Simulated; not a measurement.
```xyz
12

Al    0.0058   -0.2434   -0.1312
F     0.0041   -0.5320    1.5128
C     1.7545   -0.1215   -0.9942
H     2.1726   -1.1222   -1.1672
H     1.7055    0.3800   -1.9677
H     2.4774    0.4174   -0.3703
C    -1.7455   -0.1083   -0.9874
H    -2.3669   -0.9839   -0.7616
H    -2.2953    0.7667   -0.6173
H    -1.6766   -0.0183   -2.0774
H     0.0592    2.6209    1.1402
H     0.0510    2.0275    1.5909
```

All numbers below come from an electronic-structure code, RKS PBE0/6-31G*.

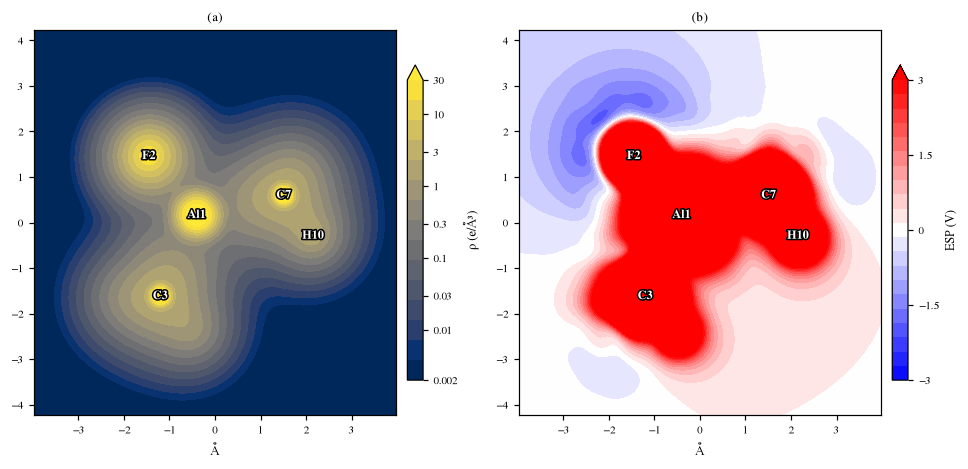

C2H6AlF···H2. (a) total electron density; (b) electrostatic potential on the plane of atoms C3, Al1 and C7.

Q: Read the bonding off the picture.

A: The plane passes through Al, F, C and H nuclei. Al–F (1.67 Å): ρ at the midpoint is about 0.79 e/Å³. C–Al (1.95 Å): ρ at the midpoint is about 0.73 e/Å³. C–H (1.10 Å): ρ at the midpoint is about 1.9 e/Å³. Outside the dense part of the complex the potential is most negative (−2.0 V) near F2.

Cost: the PBE0/6-31G* relaxation behind this (12 atoms in its input) took 25 s (wall time) on one thread of Arm Neoverse V1, with a peak memory of 0.16 GiB. The host was shared, so the time is rough. The program was a development build.
